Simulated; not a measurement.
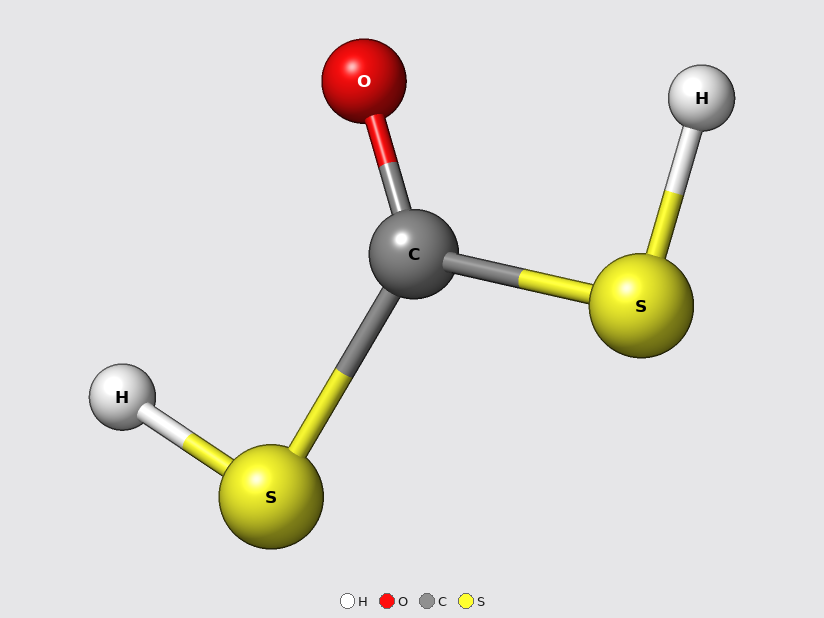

Harmonic vibrations computed with RKS PBE0-D4/def2-TZVP at a stationary point of the same level.

Minimum or transition state?

A minimum: no imaginary frequency, and the lowest mode lies at 189 cm⁻¹.

List the wavenumbers.

12 modes: 189, 253, 385, 424, 551, 587, 734, 956, 1004, 1790, 2717, 2717 cm⁻¹.

Timing: the PBE0-D4/def2-TZVP vibrational analysis behind this (6 atoms in its input) took 52 s of wall time on 2 threads of Intel Xeon Platinum 8488C. The host was shared, and the program was a development build.
